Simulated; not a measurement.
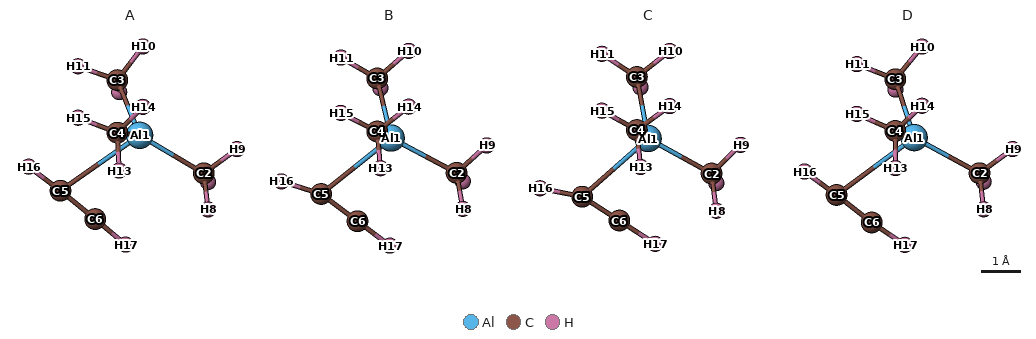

4 geometries from one relaxation of C5H11Al (started from a transition state, displaced along its imaginary mode), in shuffled order. A ball-and-stick model, seen from a free direction.

The calculation used RKS PBE0-D4/def2-TZVP. Set-up: force threshold 0.005 eV/Å; at most 200 steps.

### Order the frames from highest to lowest energy.

C, B, D, A. They are steps 0, 1, 3, 8, at +13.4 kcal/mol, +4.13 kcal/mol, +1.53 kcal/mol relative to the last. After 8 geometry steps the energy has fallen by 13.4 kcal/mol. Largest force component: 6.4 eV/Å at the start, 0.004 eV/Å at the end. An H atom moves most after the best rigid fit: 0.63 Å. Largest moves by element: H 0.63 Å, C 0.26 Å, Al 0.26 Å. Near-neighbour distances that change, for instance: Al–C 2.363 → 2.573 Å, C–H 1.134 → 1.066 Å, Al–C 1.913 → 1.974 Å, Al–C 2.000 → 1.969 Å. Among the angles between lasting bonds that change: C–C–H 157.1° → 177.8°, Al–C–H 101.8° → 108.6°, C–Al–C 112.3° → 118.1°.

The PBE0-D4/def2-TZVP run behind this (17 atoms in its input) took 14 s on one NVIDIA H100 GPU, with 4 threads of AMD EPYC 7R13. The host and GPU were shared with other jobs. The program was a development build.
